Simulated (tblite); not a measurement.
# C6H9NO: geometry relaxation

The run: geometry relaxation of C6H9NO, SMILES C#CC(=O)N(C)CC. Method and program: GFN2-xTB geometry optimisation, gas phase (tblite 0.8.0).

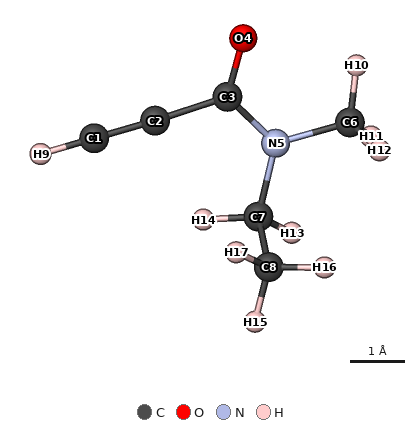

The starting structure (ball-and-stick view, seen at a tilt; atoms are numbered from 1 in the order of the input). Bond lengths as drawn: C–C 1.21 to 1.52 Å, C–H 1.06 to 1.10 Å, C–N 1.40 to 1.47 Å and C–O 1.21 Å.

### The input
```
{"job": {"xc": "GFN2-xTB", "basis": "xTB", "kind": "relax"}, "charge": 0, "multiplicity": 1}
C      2.637300     1.190300     1.385100
C      2.003600     0.283800     0.902100
C      1.282800    -0.841000     0.352700
O      1.719700    -1.955200     0.532200
N      0.108700    -0.577200    -0.361500
C     -0.686000    -1.701100    -0.840000
C     -0.492700     0.755700    -0.468900
C     -1.399100     1.065400     0.716700
H      3.192500     1.991100     1.811400
H     -0.105700    -2.628600    -0.845900
H     -1.034600    -1.496300    -1.854500
H     -1.542800    -1.835000    -0.170300
H     -1.060400     0.812000    -1.394100
H      0.298300     1.509900    -0.525800
H     -1.829600     2.074600     0.614700
H     -2.238000     0.350100     0.778000
H     -0.861000     1.013500     1.664600
```

The first line tells a small driver script what to run in tblite; the rest is the geometry in Å.

Run as:
```bash
OMP_NUM_THREADS=1 python <driver script> task.json out
```

### The program's output
```
step      E/eV     max force
  0    -662.84310    1.275
  1    -662.88436    1.412
  2    -662.89394    1.990
  3    -662.91925    0.711
  4    -662.93419    0.452
  5    -662.94587    0.296
  6    -662.95227    0.165
  7    -662.95515    0.151
  8    -662.95833    0.110
  9    -662.95910    0.077
 10    -662.95965    0.068
 11    -662.96020    0.064
 12    -662.96075    0.059
 13    -662.96119    0.042
 14    -662.96159    0.055
 15    -662.96200    0.051
 16    -662.96237    0.049
 17    -662.96263    0.035
 18    -662.96278    0.032
 19    -662.96290    0.033
 20    -662.96301    0.030
 21    -662.96312    0.034
 22    -662.96323    0.031
 23    -662.96336    0.030
 24    -662.96350    0.036
 25    -662.96366    0.037
 26    -662.96381    0.031
 27    -662.96396    0.028
 28    -662.96412    0.029
 29    -662.96427    0.028
 30    -662.96441    0.029
 31    -662.96455    0.035
 32    -662.96471    0.036
 33    -662.96489    0.037
 34    -662.96506    0.035
 35    -662.96519    0.033
 36    -662.96531    0.029
 37    -662.96542    0.027
 38    -662.96554    0.030
 39    -662.96563    0.021
 40    -662.96569    0.018
 41    -662.96574    0.019
 42    -662.96579    0.022
 43    -662.96585    0.022
 44    -662.96590    0.017
 45    -662.96596    0.016
 46    -662.96602    0.020
 47    -662.96612    0.027
 48    -662.96623    0.029
 49    -662.96636    0.027
 50    -662.96649    0.024
 51    -662.96664    0.027
 52    -662.96678    0.027
 53    -662.96690    0.024
 54    -662.96698    0.023
 55    -662.96704    0.020
 56    -662.96709    0.018
 57    -662.96713    0.023
 58    -662.96716    0.021
 59    -662.96720    0.014
 60    -662.96724    0.014
 61    -662.96727    0.012
 62    -662.96729    0.011
 63    -662.96731    0.010
 64    -662.96733    0.008
 65    -662.96733    0.012
 66    -662.96734    0.023
 67    -662.96734    0.006
 68    -662.96735    0.009
 69    -662.96735    0.009
 70    -662.96735    0.005
 71    -662.96735    0.006
 72    -662.96736    0.013
 73    -662.96737    0.018
 74    -662.96737    0.015
 75    -662.96738    0.007
 76    -662.96740    0.009
 77    -662.96741    0.022
 78    -662.96744    0.029
 79    -662.96747    0.023
 80    -662.96749    0.010
 81    -662.96750    0.009
 82    -662.96751    0.013
 83    -662.96751    0.013
 84    -662.96752    0.006
 85    -662.96752    0.005
 86    -662.96753    0.005
 87    -662.96753    0.005
 88    -662.96753    0.004
 89    -662.96753    0.002
```

### Trajectory as extended XYZ (Å, eV, eV/Å), 12 frames, from step=0 to step=89
```
17
Properties=species:S:1:pos:R:3:forces:R:3 step=0 energy=-662.84310
C     2.6373    1.1903    1.3851   -0.1660  -0.2230  -0.1140
C     2.0036    0.2838    0.9021   -0.0700   0.9820  -0.0080
C     1.2828   -0.8410    0.3527   -1.0760   0.4310  -0.5320
O     1.7197   -1.9552    0.5322   -0.0960  -0.5570  -0.1570
N     0.1087   -0.5772   -0.3615    1.0680  -0.0230   0.4520
C    -0.6860   -1.7011   -0.8400    0.0890   0.2720   0.2730
C    -0.4927    0.7557   -0.4689    0.4580  -0.4490   0.3620
C    -1.3991    1.0654    0.7167   -0.6840   0.0900   0.2260
H     3.1925    1.9911    1.8114   -0.2110  -0.4150  -0.1720
H    -0.1057   -2.6286   -0.8459    0.0950   0.3320   0.1150
H    -1.0346   -1.4963   -1.8545    0.0000   0.0100   0.0720
H    -1.5428   -1.8350   -0.1703   -0.0430  -0.0970  -0.1660
H    -1.0604    0.8120   -1.3941   -0.1010  -0.1460  -0.1540
H     0.2983    1.5099   -0.5258    0.0950  -0.1330   0.0780
H    -1.8296    2.0746    0.6147    0.2110  -0.4060   0.0230
H    -2.2380    0.3501    0.7780    0.3670   0.2950  -0.1080
H    -0.8610    1.0135    1.6646    0.0640   0.0360  -0.1910
17
Properties=species:S:1:pos:R:3:forces:R:3 step=8 energy=-662.95833
C     2.6191    1.1765    1.3745   -0.0770  -0.0520  -0.0580
C     1.9369    0.3338    0.8576    0.0620  -0.0080   0.0230
C     1.2519   -0.8344    0.3376    0.0200   0.0560   0.0250
O     1.6936   -1.9552    0.5095    0.0480   0.0170   0.0090
N     0.1159   -0.5731   -0.3513   -0.0640  -0.0240   0.0270
C    -0.6804   -1.6796   -0.8232   -0.0030  -0.0040  -0.0100
C    -0.4739    0.7415   -0.4492   -0.0180  -0.0260   0.0010
C    -1.4022    1.0577    0.7235    0.0170   0.0230   0.0150
H     3.1814    1.9551    1.8007   -0.0030  -0.0090   0.0000
H    -0.0673   -2.5789   -0.8151    0.0220   0.0150   0.0290
H    -1.0220   -1.4782   -1.8386    0.0000  -0.0240  -0.0440
H    -1.5491   -1.8374   -0.1800   -0.0330  -0.0330   0.0030
H    -1.0425    0.7717   -1.3822    0.0020   0.0710  -0.0470
H     0.3227    1.4879   -0.5000    0.0140  -0.0090   0.0190
H    -1.8129    2.0562    0.6057   -0.0050   0.0270   0.0080
H    -2.2289    0.3519    0.7671    0.0440  -0.0030   0.0140
H    -0.8492    1.0163    1.6597   -0.0250  -0.0160  -0.0130
17
Properties=species:S:1:pos:R:3:forces:R:3 step=16 energy=-662.96237
C     2.6082    1.1816    1.3660   -0.0140  -0.0340  -0.0160
C     1.9324    0.3346    0.8490    0.0290  -0.0020   0.0250
C     1.2470   -0.8338    0.3342    0.0120   0.0470  -0.0020
O     1.7013   -1.9505    0.5017   -0.0110   0.0150  -0.0160
N     0.0996   -0.5762   -0.3388   -0.0160  -0.0100  -0.0100
C    -0.6850   -1.6853   -0.8213    0.0040  -0.0190  -0.0130
C    -0.4746    0.7449   -0.4473    0.0080  -0.0130   0.0110
C    -1.4019    1.0646    0.7241    0.0080   0.0010   0.0180
H     3.1795    1.9496    1.7992   -0.0120   0.0100  -0.0100
H    -0.0573   -2.5737   -0.7997    0.0010  -0.0370   0.0100
H    -1.0136   -1.4932   -1.8431    0.0100  -0.0010  -0.0340
H    -1.5625   -1.8568   -0.1932   -0.0120   0.0030   0.0140
H    -1.0313    0.7963   -1.3878    0.0000  -0.0100   0.0000
H     0.3345    1.4781   -0.4874    0.0170   0.0170   0.0200
H    -1.8140    2.0634    0.6117   -0.0100  -0.0010   0.0020
H    -2.2211    0.3514    0.7703   -0.0140   0.0190  -0.0050
H    -0.8481    1.0170    1.6588    0.0010   0.0130   0.0050
17
Properties=species:S:1:pos:R:3:forces:R:3 step=24 energy=-662.96350
C     2.6082    1.1799    1.3631   -0.0190  -0.0090  -0.0130
C     1.9304    0.3337    0.8478    0.0130   0.0000   0.0110
C     1.2457   -0.8332    0.3292    0.0270   0.0100   0.0020
O     1.7047   -1.9492    0.4886    0.0080  -0.0110  -0.0020
N     0.0945   -0.5786   -0.3377    0.0020  -0.0090   0.0090
C    -0.6844   -1.6908   -0.8244    0.0010  -0.0060   0.0020
C    -0.4747    0.7450   -0.4418    0.0070  -0.0070   0.0070
C    -1.4023    1.0697    0.7280   -0.0110  -0.0060   0.0080
H     3.1729    1.9547    1.7929   -0.0010  -0.0020  -0.0040
H    -0.0598   -2.5816   -0.7879    0.0170  -0.0050   0.0040
H    -0.9993   -1.5069   -1.8525    0.0040   0.0060  -0.0100
H    -1.5673   -1.8589   -0.2031   -0.0310   0.0180  -0.0030
H    -1.0262    0.8024   -1.3849   -0.0070   0.0030   0.0030
H     0.3400    1.4726   -0.4709    0.0080   0.0190  -0.0160
H    -1.8151    2.0679    0.6135    0.0120   0.0110  -0.0090
H    -2.2245    0.3608    0.7728   -0.0210  -0.0140   0.0120
H    -0.8498    1.0246    1.6638   -0.0070   0.0010  -0.0020
17
Properties=species:S:1:pos:R:3:forces:R:3 step=32 energy=-662.96471
C     2.6025    1.1820    1.3558   -0.0060  -0.0070  -0.0080
C     1.9333    0.3253    0.8472    0.0090   0.0180   0.0040
C     1.2526   -0.8404    0.3231    0.0230   0.0060   0.0070
O     1.7197   -1.9551    0.4663   -0.0020  -0.0170  -0.0030
N     0.0934   -0.5840   -0.3292   -0.0020  -0.0020   0.0130
C    -0.6826   -1.6934   -0.8262   -0.0020   0.0050  -0.0030
C    -0.4742    0.7403   -0.4299   -0.0080   0.0020  -0.0060
C    -1.4064    1.0724    0.7343   -0.0060   0.0100   0.0170
H     3.1628    1.9620    1.7808    0.0070   0.0060   0.0070
H    -0.0639   -2.5874   -0.7644   -0.0160  -0.0070   0.0120
H    -0.9689   -1.5192   -1.8646    0.0130   0.0130  -0.0190
H    -1.5855   -1.8421   -0.2294   -0.0110  -0.0040   0.0060
H    -1.0240    0.8026   -1.3730   -0.0190  -0.0170  -0.0260
H     0.3399    1.4690   -0.4590    0.0120   0.0040   0.0000
H    -1.8074    2.0737    0.6071   -0.0120   0.0210   0.0050
H    -2.2370    0.3732    0.7838    0.0050  -0.0190  -0.0160
H    -0.8613    1.0331    1.6740    0.0130  -0.0110   0.0090
17
Properties=species:S:1:pos:R:3:forces:R:3 step=40 energy=-662.96569
C     2.6008    1.1868    1.3494    0.0040  -0.0100   0.0010
C     1.9405    0.3208    0.8451   -0.0030   0.0090  -0.0020
C     1.2604   -0.8447    0.3189   -0.0030   0.0010   0.0090
O     1.7311   -1.9600    0.4465    0.0080   0.0050   0.0050
N     0.0898   -0.5876   -0.3127    0.0000  -0.0010  -0.0050
C    -0.6833   -1.6918   -0.8259    0.0000  -0.0010   0.0000
C    -0.4756    0.7373   -0.4224   -0.0040   0.0020  -0.0050
C    -1.4093    1.0763    0.7388    0.0040  -0.0060   0.0110
H     3.1575    1.9694    1.7750    0.0020   0.0010   0.0000
H    -0.0797   -2.5940   -0.7382   -0.0020   0.0010   0.0050
H    -0.9323   -1.5201   -1.8752   -0.0010  -0.0080   0.0030
H    -1.6060   -1.8253   -0.2559   -0.0040   0.0120  -0.0090
H    -1.0268    0.7898   -1.3659   -0.0020   0.0070  -0.0160
H     0.3393    1.4651   -0.4562    0.0020   0.0030  -0.0060
H    -1.8068    2.0798    0.6119   -0.0060  -0.0110  -0.0020
H    -2.2400    0.3766    0.7837   -0.0070   0.0030  -0.0010
H    -0.8666    1.0336    1.6796    0.0120  -0.0060   0.0110
17
Properties=species:S:1:pos:R:3:forces:R:3 step=48 energy=-662.96623
C     2.6077    1.1841    1.3509   -0.0120   0.0130  -0.0040
C     1.9377    0.3270    0.8443    0.0080  -0.0060  -0.0060
C     1.2617   -0.8407    0.3184   -0.0240  -0.0150   0.0080
O     1.7362   -1.9540    0.4485   -0.0040   0.0030  -0.0040
N     0.0899   -0.5874   -0.3129   -0.0050   0.0000  -0.0200
C    -0.6851   -1.6902   -0.8265   -0.0010  -0.0060  -0.0040
C    -0.4773    0.7366   -0.4242   -0.0040   0.0080   0.0000
C    -1.4080    1.0719    0.7411   -0.0040  -0.0030   0.0000
H     3.1605    1.9703    1.7743    0.0150   0.0010   0.0090
H    -0.0922   -2.5974   -0.7187   -0.0100   0.0090   0.0040
H    -0.9158   -1.5279   -1.8824    0.0110  -0.0140   0.0190
H    -1.6201   -1.8061   -0.2717    0.0220   0.0080  -0.0110
H    -1.0288    0.7888   -1.3679   -0.0120  -0.0030   0.0010
H     0.3365    1.4653   -0.4622    0.0040   0.0090   0.0120
H    -1.8092    2.0744    0.6193    0.0140  -0.0020   0.0020
H    -2.2394    0.3728    0.7861    0.0060  -0.0090  -0.0010
H    -0.8614    1.0244    1.6802   -0.0020   0.0060  -0.0060
17
Properties=species:S:1:pos:R:3:forces:R:3 step=56 energy=-662.96709
C     2.6072    1.1901    1.3467    0.0040  -0.0040  -0.0010
C     1.9365    0.3330    0.8409    0.0020  -0.0020  -0.0070
C     1.2611   -0.8350    0.3144   -0.0080  -0.0160  -0.0030
O     1.7395   -1.9468    0.4434   -0.0020  -0.0110   0.0040
N     0.0903   -0.5851   -0.3191   -0.0030  -0.0040  -0.0100
C    -0.6851   -1.6888   -0.8298   -0.0010   0.0000  -0.0040
C    -0.4819    0.7371   -0.4243    0.0000   0.0020   0.0060
C    -1.4068    1.0643    0.7476    0.0000   0.0060   0.0020
H     3.1703    1.9680    1.7721    0.0000   0.0090   0.0050
H    -0.1199   -2.6049   -0.6674    0.0120   0.0050   0.0090
H    -0.8675   -1.5603   -1.8991    0.0070   0.0010  -0.0080
H    -1.6446   -1.7634   -0.3134   -0.0010  -0.0010   0.0070
H    -1.0385    0.7903   -1.3651    0.0030   0.0030   0.0070
H     0.3300    1.4683   -0.4595   -0.0040   0.0060  -0.0110
H    -1.8055    2.0684    0.6327   -0.0120  -0.0010   0.0060
H    -2.2374    0.3641    0.7934    0.0050   0.0080   0.0010
H    -0.8548    1.0128    1.6831   -0.0020  -0.0020  -0.0030
17
Properties=species:S:1:pos:R:3:forces:R:3 step=64 energy=-662.96733
C     2.6079    1.1886    1.3447    0.0010  -0.0030   0.0010
C     1.9383    0.3316    0.8374    0.0010   0.0020   0.0040
C     1.2600   -0.8356    0.3134   -0.0020  -0.0040  -0.0060
O     1.7344   -1.9488    0.4456   -0.0030  -0.0010   0.0030
N     0.0912   -0.5828   -0.3229   -0.0050   0.0000   0.0000
C    -0.6837   -1.6879   -0.8313   -0.0010  -0.0010  -0.0010
C    -0.4829    0.7394   -0.4247   -0.0040   0.0010   0.0020
C    -1.4060    1.0638    0.7498    0.0010   0.0000   0.0010
H     3.1697    1.9667    1.7717    0.0020   0.0080   0.0010
H    -0.1218   -2.6032   -0.6521    0.0010   0.0020  -0.0010
H    -0.8534   -1.5703   -1.9042    0.0010   0.0010   0.0040
H    -1.6482   -1.7538   -0.3228    0.0010  -0.0010  -0.0050
H    -1.0428    0.7922   -1.3633    0.0000   0.0000  -0.0010
H     0.3272    1.4727   -0.4638   -0.0030  -0.0020   0.0010
H    -1.8091    2.0668    0.6393    0.0050  -0.0030  -0.0030
H    -2.2354    0.3621    0.7954    0.0050   0.0000   0.0020
H    -0.8525    1.0105    1.6843    0.0010   0.0020  -0.0010
17
Properties=species:S:1:pos:R:3:forces:R:3 step=72 energy=-662.96736
C     2.6090    1.1881    1.3448   -0.0090  -0.0070  -0.0060
C     1.9386    0.3313    0.8377    0.0040   0.0070   0.0050
C     1.2594   -0.8356    0.3134   -0.0030  -0.0040   0.0010
O     1.7324   -1.9494    0.4459    0.0040   0.0000   0.0040
N     0.0905   -0.5826   -0.3226   -0.0010   0.0010  -0.0010
C    -0.6835   -1.6879   -0.8319    0.0010   0.0010  -0.0010
C    -0.4837    0.7393   -0.4246   -0.0010   0.0030   0.0010
C    -1.4055    1.0636    0.7507    0.0000   0.0010   0.0000
H     3.1691    1.9681    1.7706    0.0030   0.0010   0.0000
H    -0.1223   -2.6029   -0.6495   -0.0010  -0.0020  -0.0010
H    -0.8494   -1.5718   -1.9054    0.0010   0.0010  -0.0020
H    -1.6498   -1.7526   -0.3271    0.0010  -0.0010   0.0000
H    -1.0440    0.7922   -1.3630   -0.0010  -0.0020   0.0010
H     0.3260    1.4729   -0.4640    0.0020   0.0000  -0.0010
H    -1.8085    2.0665    0.6394   -0.0010  -0.0020   0.0010
H    -2.2342    0.3614    0.7974    0.0010   0.0020   0.0030
H    -0.8511    1.0112    1.6847    0.0010   0.0020  -0.0020
17
Properties=species:S:1:pos:R:3:forces:R:3 step=80 energy=-662.96749
C     2.6055    1.1891    1.3427    0.0040   0.0070   0.0040
C     1.9326    0.3302    0.8430   -0.0040  -0.0010  -0.0020
C     1.2533   -0.8376    0.3212    0.0020   0.0040   0.0020
O     1.7246   -1.9514    0.4601   -0.0070   0.0010  -0.0040
N     0.0885   -0.5839   -0.3221    0.0030   0.0020  -0.0010
C    -0.6812   -1.6880   -0.8399    0.0030   0.0020   0.0010
C    -0.4861    0.7381   -0.4249    0.0000  -0.0020   0.0050
C    -1.4004    1.0652    0.7554   -0.0010   0.0020   0.0050
H     3.1688    1.9699    1.7630   -0.0010   0.0000   0.0010
H    -0.1230   -2.6037   -0.6520    0.0000  -0.0050  -0.0030
H    -0.8348   -1.5702   -1.9151   -0.0040  -0.0050  -0.0030
H    -1.6529   -1.7518   -0.3455   -0.0030  -0.0010  -0.0010
H    -1.0523    0.7875   -1.3600    0.0050   0.0000   0.0030
H     0.3226    1.4725   -0.4699    0.0020  -0.0050  -0.0090
H    -1.8109    2.0645    0.6410    0.0010   0.0040  -0.0010
H    -2.2244    0.3586    0.8152    0.0020  -0.0050   0.0000
H    -0.8368    1.0230    1.6843   -0.0020   0.0010   0.0050
17
Properties=species:S:1:pos:R:3:forces:R:3 step=89 energy=-662.96753
C     2.6043    1.1898    1.3428   -0.0010  -0.0010   0.0000
C     1.9306    0.3304    0.8449   -0.0010   0.0000  -0.0010
C     1.2511   -0.8377    0.3237    0.0010  -0.0010  -0.0010
O     1.7209   -1.9518    0.4643    0.0010  -0.0010  -0.0010
N     0.0878   -0.5843   -0.3225    0.0010   0.0010  -0.0020
C    -0.6806   -1.6885   -0.8425    0.0010   0.0010   0.0010
C    -0.4863    0.7379   -0.4249   -0.0010   0.0000   0.0010
C    -1.3981    1.0663    0.7572   -0.0010   0.0010   0.0010
H     3.1683    1.9709    1.7618   -0.0020   0.0000   0.0010
H    -0.1222   -2.6043   -0.6554    0.0000   0.0000   0.0010
H    -0.8334   -1.5702   -1.9179   -0.0010   0.0010   0.0010
H    -1.6530   -1.7536   -0.3495    0.0000   0.0000   0.0000
H    -1.0546    0.7866   -1.3585    0.0000   0.0000   0.0010
H     0.3231    1.4713   -0.4740   -0.0010  -0.0010  -0.0010
H    -1.8115    2.0643    0.6410    0.0010   0.0010  -0.0010
H    -2.2199    0.3572    0.8202    0.0010  -0.0010   0.0000
H    -0.8333    1.0279    1.6857    0.0020   0.0000  -0.0010
```

### Summary

```json
{"quantity": "outcome", "value": "converged"}
{"quantity": "total energy", "value": "−662.9675 eV"}
{"quantity": "hardware", "value": "1 CPU thread, shared host"}
{"quantity": "wall time", "value": "0.76 s"}
{"quantity": "peak memory", "value": "0.18 GiB"}
```

Hardware: one thread of Arm Neoverse N1. The machine was shared with other jobs.
